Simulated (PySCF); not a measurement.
C6H7NSi

Input

```
{"job": {"kind": "nmr", "xc": "PBE0", "basis": "pcSseg-1", "pop": false}, "charge": 0, "multiplicity": 1}
C      1.497500     0.325400    -1.430400
Si     0.595000    -0.431000     0.037700
C     -0.880300    -1.481300    -0.584100
C     -2.006700    -0.822100    -0.356500
C     -1.953700     0.375700     0.432800
C     -0.674200     0.731600     0.816400
C     -0.489900     1.801000     1.666300
N     -0.440000     2.665000     2.462000
H      0.802800     0.666200    -2.168300
H      2.179900    -0.424900    -1.975800
H      2.024800     1.204400    -1.056000
H      1.400400    -0.990500     1.151000
H     -0.784800    -2.417700    -1.055900
H     -2.956100    -1.164300    -0.807100
H     -2.819000     1.024000     0.606400
```

Launched as:

```sh
OMP_NUM_THREADS=1 python probes_run.py task.json out
```

Geometry: GFN2-xTB, MD frame at 250 fs, 300 K.

All numbers below come from PySCF, PBE0/pcSseg-1, SCF density, gas phase, non-relativistic.

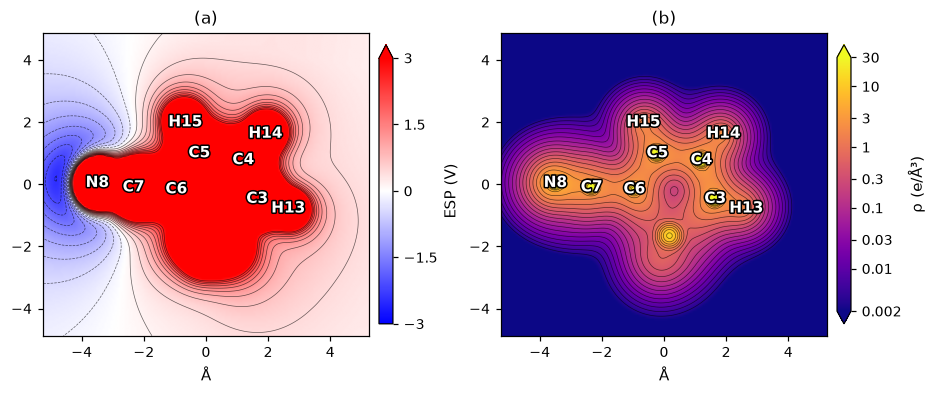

Figure 1. (a) molecular electrostatic potential; (b) electron density on the plane of atoms C3, C4 and H14.

What do the fields say about this system?

- The section cuts through C, N and H sites.
- C–N (1.18 Å): the density is about 3.3 e/Å³ at the midpoint.
- C–C (1.32 Å): ρ at the midpoint is about 2.3 e/Å³.
- C–H (1.05 Å): the density is about 2.1 e/Å³ at the midpoint.
- C–C (1.38 Å): ρ is about 2 e/Å³ halfway.
- C–C (1.44 Å): ρ is about 1.9 e/Å³ halfway.
- In this plane, outside the dense part of the molecule, the potential is most negative (−2.4 V) near N8.

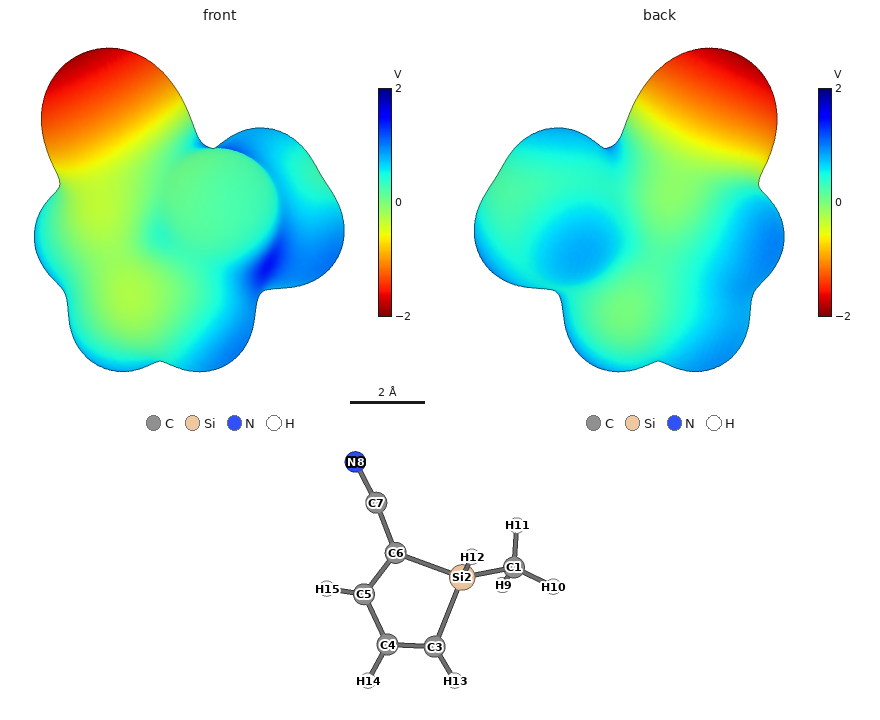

Figure 2. The electrostatic potential painted on the density surface at 0.001 e/bohr³, seen from the front and from behind; red is negative and blue positive. The bare structure is drawn below in the same view.

Where is the surface potential most negative and most positive?

The most negative region (about −1.8 V) lies over N8, the most positive (about +1.3 V) over Si2. N8 is a likely acceptor of a hydrogen bond.

Run time: the PBE0/pcSseg-1 NMR shielding run behind this (15 atoms in its input) took 57 s of wall time on one thread of Arm Neoverse N1, with a peak memory of 0.81 GiB. The host was shared with other jobs.
